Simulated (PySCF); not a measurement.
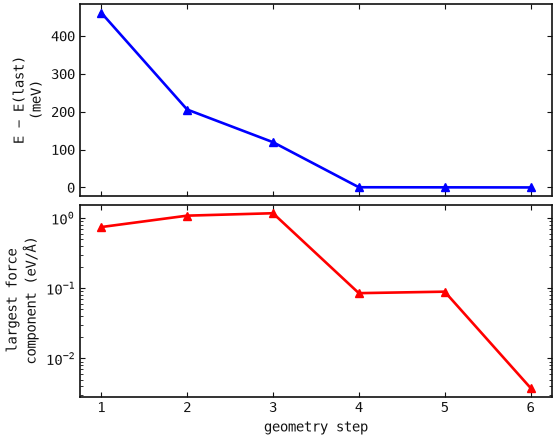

History of a geometry optimisation. The start has point group C3v, which is kept. A held symmetry can leave a saddle point.

The run: MoS3 molecule, by RKS-based PBE0, Mo def2-SVP with ECP28, S def2-SVP; non-relativistic Hamiltonian with scalar-relativistic core potentials; density fitting (PySCF 2.14.0).

How did the optimisation end?

Answer. The optimisation met its thresholds at geometry 6, counting the start as the first. The energy fell by about 460 meV from the first step to the last. The largest force component goes from about 0.74 eV/Å at the start to 4 × 10⁻³ eV/Å at the end, with a peak of 1.2 eV/Å at step 3.

Run time: the PySCF run behind this (4 atoms in its input) needed 8.5 s on 4 threads (processor not recorded).
